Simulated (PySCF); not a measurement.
## C₃H₁₀Si: geometry relaxation

The run: geometry relaxation of C₃H₁₀Si, SMILES C[SiH](C)C. Method and program: PBE0-D3(BJ)/def2-SVP geometry optimisation, gas phase (PySCF 2.14.0).

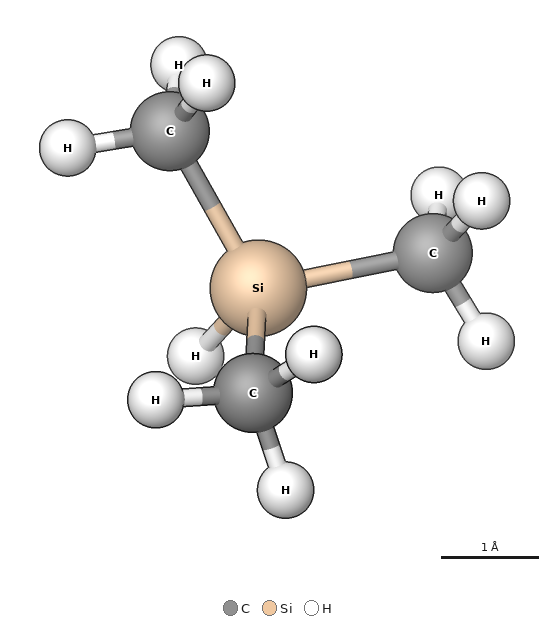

Fig. 1: The structure as given in the input (ball-and-stick view, seen at a tilt).

## Input file
```
{"job": {"xc": "PBE0", "basis": "def2-SVP", "d3": "d3bj", "grid": 1, "kind": "geom"}, "charge": 0, "multiplicity": 1}
C     -1.420546     1.088335    -0.048613
Si     0.059790    -0.002893    -0.541001
C      1.646271     0.700323     0.241493
C     -0.229031    -1.780575     0.075250
H     -1.208396     2.140402    -0.213780
H     -1.673735     0.966594     1.001107
H     -2.304601     0.838769    -0.627538
H      1.890165     1.673802    -0.174006
H      2.497062     0.048430     0.066562
H      1.542256     0.821584     1.316383
H      0.589707    -2.434270    -0.210236
H     -1.141370    -2.199600    -0.338665
H     -0.314396    -1.817433     1.157883
H      0.202642    -0.011447    -2.009323
```

The first line tells a small driver script what to run in PySCF; the rest is the geometry in Å.

Hardware: 1 CPU thread, shared host.

Command:
```bash
OMP_NUM_THREADS=1 python <driver script> task.json out
```

## Log
```
step   0  E = -409.41221573  max force = 0.020021
step   1  E = -409.41440821  max force = 0.003791
step   2  E = -409.41452947  max force = 0.001087
step   3  E = -409.41458297  max force = 0.000574
step   4  E = -409.41461347  max force = 0.000442
step   5  E = -409.41461698  max force = 0.000255
optimisation converged
```

## Trajectory as extended XYZ (Å, eV, eV/Å), 6 frames, from step=0 to step=5
```
14
Properties=species:S:1:pos:R:3:forces:R:3 step=0 energy=-11140.67384
C    -1.4205    1.0883   -0.0486    0.5882  -0.4426  -0.2805
Si    0.0598   -0.0029   -0.5410   -0.0941   0.0145   1.0295
C     1.6463    0.7003    0.2415   -0.6274  -0.2929  -0.3766
C    -0.2290   -1.7806    0.0752    0.1260   0.7189  -0.3175
H    -1.2084    2.1404   -0.2138    0.1457   0.5225  -0.1184
H    -1.6737    0.9666    1.0011   -0.0356  -0.1086   0.5210
H    -2.3046    0.8388   -0.6275   -0.4342  -0.1630  -0.3078
H     1.8902    1.6738   -0.1740    0.0807   0.4854  -0.2329
H     2.4971    0.0484    0.0666    0.4057  -0.3536  -0.1192
H     1.5423    0.8216    1.3164   -0.1350   0.0131   0.5155
H     0.5897   -2.4343   -0.2102    0.4356  -0.3002  -0.1688
H    -1.1414   -2.1996   -0.3387   -0.4685  -0.1721  -0.2389
H    -0.3144   -1.8174    1.1579   -0.0304   0.0764   0.5298
H     0.2026   -0.0115   -2.0093    0.0433   0.0023  -0.4351
14
Properties=species:S:1:pos:R:3:forces:R:3 step=1 energy=-11140.73350
C    -1.3964    1.1134   -0.0793   -0.0233   0.0171   0.1055
Si    0.0686    0.0051   -0.4983   -0.0088  -0.0225  -0.1949
C     1.6475    0.6580    0.2940    0.0219   0.0415   0.0683
C    -0.2632   -1.7674    0.0463   -0.0053  -0.0302   0.0919
H    -1.1775    2.1733   -0.2882    0.0212  -0.0392  -0.0164
H    -1.6506    1.0303    0.9911    0.0087   0.0183  -0.0297
H    -2.2935    0.8378   -0.6570    0.0421  -0.0305   0.0048
H     1.9050    1.6540   -0.1019   -0.0250  -0.0253   0.0088
H     2.5045   -0.0080    0.1020   -0.0462  -0.0025  -0.0158
H     1.5353    0.7524    1.3873   -0.0054  -0.0160  -0.0321
H     0.5615   -2.4376   -0.2465   -0.0090   0.0414  -0.0006
H    -1.1904   -2.1665   -0.3960    0.0183   0.0470  -0.0097
H    -0.3650   -1.8239    1.1434   -0.0021  -0.0029  -0.0326
H     0.2500    0.0123   -1.9923    0.0129   0.0037   0.0525
14
Properties=species:S:1:pos:R:3:forces:R:3 step=2 energy=-11140.73680
C    -1.3734    1.1259   -0.0839   -0.0435   0.0291  -0.0175
Si    0.0763    0.0054   -0.5147   -0.0176   0.0031   0.0373
C     1.6436    0.6348    0.3156    0.0559   0.0208  -0.0117
C    -0.2878   -1.7576    0.0342    0.0115  -0.0525  -0.0064
H    -1.1507    2.1797   -0.3174   -0.0043  -0.0274  -0.0068
H    -1.6106    1.0622    0.9910    0.0169   0.0017  -0.0199
H    -2.2777    0.8403   -0.6455    0.0186   0.0053   0.0207
H     1.9074    1.6381   -0.0569   -0.0003  -0.0191   0.0186
H     2.4980   -0.0323    0.1168   -0.0192   0.0163   0.0017
H     1.5162    0.7041    1.4086   -0.0129  -0.0151  -0.0249
H     0.5321   -2.4367   -0.2515   -0.0238   0.0091   0.0106
H    -1.2159   -2.1401   -0.4206    0.0232   0.0178   0.0029
H    -0.4020   -1.8107    1.1297   -0.0017   0.0099  -0.0234
H     0.2802    0.0195   -2.0030   -0.0028   0.0009   0.0189
14
Properties=species:S:1:pos:R:3:forces:R:3 step=3 energy=-11140.73826
C    -1.3546    1.1505   -0.0943   -0.0021  -0.0046  -0.0117
Si    0.0821    0.0087   -0.5114   -0.0062  -0.0029   0.0295
C     1.6508    0.6038    0.3415    0.0019   0.0082  -0.0201
C    -0.3173   -1.7524    0.0184    0.0127   0.0016  -0.0119
H    -1.1257    2.1951   -0.3572   -0.0040   0.0015  -0.0061
H    -1.5792    1.1139    0.9837   -0.0015   0.0068   0.0036
H    -2.2646    0.8555   -0.6397   -0.0078   0.0065   0.0068
H     1.9244    1.6128   -0.0044    0.0132   0.0060   0.0124
H     2.4986   -0.0667    0.1310    0.0052   0.0011   0.0006
H     1.5140    0.6456    1.4340   -0.0012  -0.0061   0.0018
H     0.4963   -2.4405   -0.2596   -0.0045  -0.0132   0.0053
H    -1.2434   -2.1144   -0.4547    0.0008  -0.0014  -0.0030
H    -0.4496   -1.8094    1.1108   -0.0067  -0.0032   0.0030
H     0.3040    0.0299   -1.9955    0.0003  -0.0002  -0.0103
14
Properties=species:S:1:pos:R:3:forces:R:3 step=4 energy=-11140.73909
C    -1.3197    1.1917   -0.1037    0.0100  -0.0178  -0.0047
Si    0.0902    0.0123   -0.5078    0.0037   0.0007   0.0009
C     1.6639    0.5519    0.3734   -0.0227  -0.0063  -0.0090
C    -0.3689   -1.7425   -0.0053    0.0150   0.0210  -0.0026
H    -1.0795    2.2218   -0.4087   -0.0001   0.0101  -0.0009
H    -1.5245    1.1969    0.9787   -0.0077   0.0058   0.0093
H    -2.2438    0.8917   -0.6216   -0.0144   0.0081  -0.0010
H     1.9566    1.5691    0.0707    0.0103   0.0104   0.0034
H     2.5018   -0.1240    0.1432    0.0095  -0.0046  -0.0001
H     1.5177    0.5518    1.4654    0.0076   0.0009   0.0102
H     0.4331   -2.4502   -0.2664    0.0025  -0.0153   0.0024
H    -1.2901   -2.0740   -0.5088   -0.0067  -0.0055  -0.0047
H    -0.5350   -1.8052    1.0819   -0.0067  -0.0072   0.0094
H     0.3339    0.0412   -1.9883   -0.0003  -0.0002  -0.0126
14
Properties=species:S:1:pos:R:3:forces:R:3 step=5 energy=-11140.73919
C    -1.3070    1.2083   -0.1024    0.0042  -0.0105   0.0009
Si    0.0900    0.0135   -0.5080    0.0099  -0.0033   0.0001
C     1.6699    0.5304    0.3760   -0.0131   0.0052  -0.0018
C    -0.3870   -1.7378   -0.0096   -0.0020   0.0090  -0.0043
H    -1.0596    2.2343   -0.4163    0.0026   0.0032   0.0010
H    -1.5055    1.2241    0.9812   -0.0029   0.0015   0.0033
H    -2.2380    0.9145   -0.6120   -0.0058   0.0047  -0.0016
H     1.9718    1.5492    0.0867    0.0049   0.0034   0.0010
H     2.5024   -0.1493    0.1368    0.0011  -0.0038  -0.0024
H     1.5260    0.5179    1.4684    0.0044   0.0007   0.0045
H     0.4109   -2.4535   -0.2616    0.0024  -0.0046   0.0006
H    -1.3055   -2.0619   -0.5232   -0.0027  -0.0037  -0.0010
H    -0.5665   -1.8001    1.0757   -0.0025  -0.0011   0.0037
H     0.3340    0.0433   -1.9890   -0.0006  -0.0006  -0.0040
```

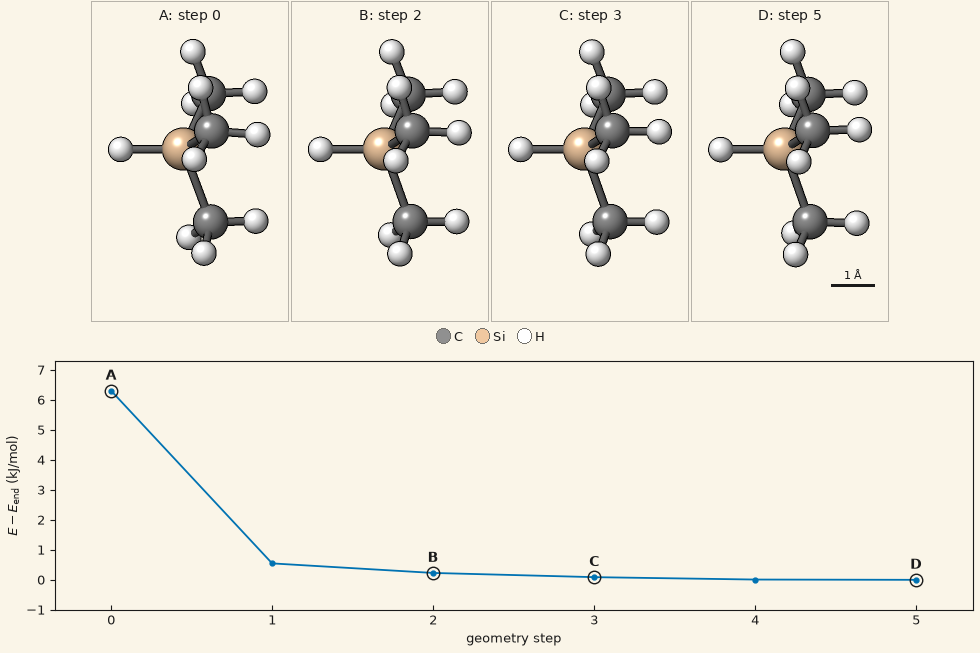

Fig. 2: Frames of the relaxation (ball-and-stick view, seen at an oblique angle) above the curves, on which the letters mark them (steps are counted from 0).

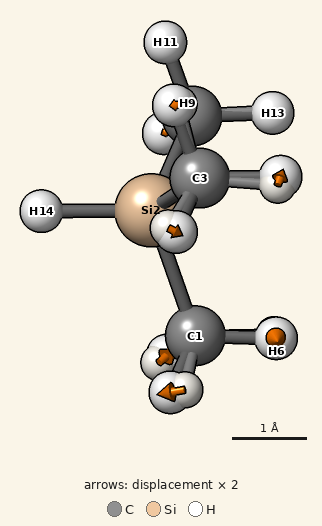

Fig. 3: Start (faint) and end (solid) with the displacements as orange arrows, magnified 2 times (ball-and-stick view, seen at an oblique angle). The two geometries are laid on each other by the best rigid fit. After 5 geometry steps the energy has fallen by 6.30 kJ/mol. Largest force component: 1 eV/Å at the start, 0.013 eV/Å at the end. The largest move after the best rigid fit is that of H5, 0.21 Å. By element the largest moves are H 0.21 Å, C 0.03 Å, Si 0.03 Å. Distances before and after: Si2–H14 1.475 → 1.501 Å, C1–Si2 1.904 → 1.882 Å, C1–H5 1.086 → 1.101 Å. (Atoms are counted from 1 in the order of the input.)

## Results in brief

```csv
quantity,value
outcome,converged
total energy,−409.414617 hartree
dipole moment,0.60 D
point group,C3v
wall time,19 s
peak memory,0.46 GiB
```

Hardware: one thread of Arm Neoverse V2. The machine was shared with other jobs.
